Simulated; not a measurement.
## 1T-CrSe2 under Sc2CS2 MXene, AA: dipole of the cell against applied field, fitted and tested on a withheld row

System: 1T-CrSe2 under Sc2CS2 MXene, AA, 2 Se, 1 Cr, 2 S, 2 Sc and 1 C in the cell. Cell as run: a = 3.581, b = 3.581, c = 28.322 Å, angles 90.0, 90.0, 120.0°, 8 atoms. From the study “Stack of 1T-CrSe2 under Sc2CS2 MXene, unshifted in a perpendicular field”.

Method: plane-wave DFT, PBE-D3(BJ), built-in PAW; response to a field along the normal, atoms held. The program's warnings: dispersion switch in reach and xc potential rough in thin density. There is no gap over 0.03 eV, with or without the field. For an open d or f shell that can be the fault of a semilocal functional without a Hubbard term. Spin-orbit coupling is left out.

Results; the value marked ? is withheld:

```csv
applied field (V/Å),dipole of the cell (e·Å)
-0.05,-0.1177
0,-0.0797
0.05,-0.0417
0.1,-0.0038
0.2,0.0722
0.3,?
```

Q: What dipole of the cell should the row at applied field = 0.3 V/Å hold? Fit a suitable law to the other rows.

**Law.** In a weak field the induced dipole is proportional to the field, so the points should lie on a straight line whose intercept is the permanent dipole. In symbols, p = c0 + c1 F, with dipole of the cell in e·Å.

**Fit.** Least squares on 5 rows: the means are 0.06 for F and -0.03414 for the value; the sums about the means are Sxx = 0.037 and Sxy = 0.028102. So c1 = Sxy/Sxx = 0.759514 and c0 = -0.03414 − c1 × 0.06 = -0.079711.

```
applied field (V/Å)  computed       fit  computed − fit
              -0.05   -0.1177  -0.11769        -0.00001
                  0   -0.0797  -0.07971         0.00001
               0.05   -0.0417  -0.04174         0.00004
                0.1   -0.0038  -0.00376        -0.00004
                0.2    0.0722   0.07219         0.00001
```

The slope, 0.76 e Å²/V, is the response of the cell; times 14.40 eV Å it is a polarisability volume α of 10.9 Å³. Over the cell's area of 11.11 Å², 4πα/A = 12.4 Å, which in a slab model is d (1 − 1/ε).

**Prediction.** At applied field = 0.3 V/Å the law predicts 0.14814 e·Å. The computed value is 0.1482 e·Å, within one unit of its last digit of the prediction. The row lies beyond the fitted rows, so this is an extrapolation. The miss is of the size of the rounding of the printed values.

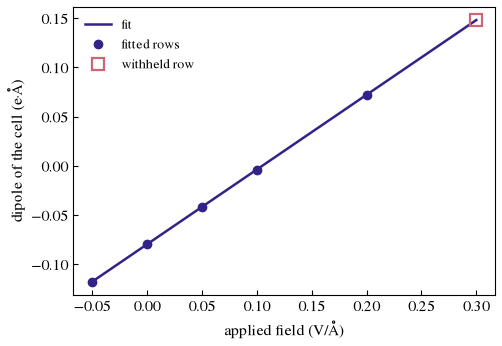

The rows, the fitted law and the withheld row.

Wall times in the study that this comes from, which may hold more runs than are used here (PBE-D3(BJ), spin-polarised, Sc2CrCSe2S2, 8 atoms, k-mesh 18×18×1, cutoff 420 eV), all on 4 threads of Arm Neoverse V1, shared host:

| run | runs | wall time |
| --- | --- | --- |
| SCF, bands and DOS | 2 | 1.9 to 2 min each |
| SCF and bands | 4 | 94 to 95 s each |

[Logs are printed without paths, hosts, clocks, repeated set-up lines and the standing remarks that a program may print on its own settings, such as how far it seeks lower states.]

[Hosts, paths, dates, database ids (printed as entryN), source tags and the programs' standing remarks are cut or masked in the printed files.]

[Maps of the electrostatic potential energy from the program leave out the sawtooth potential of an applied field or a dipole correction, so their vacuum need not be flat; planar profiles and work functions include it.]
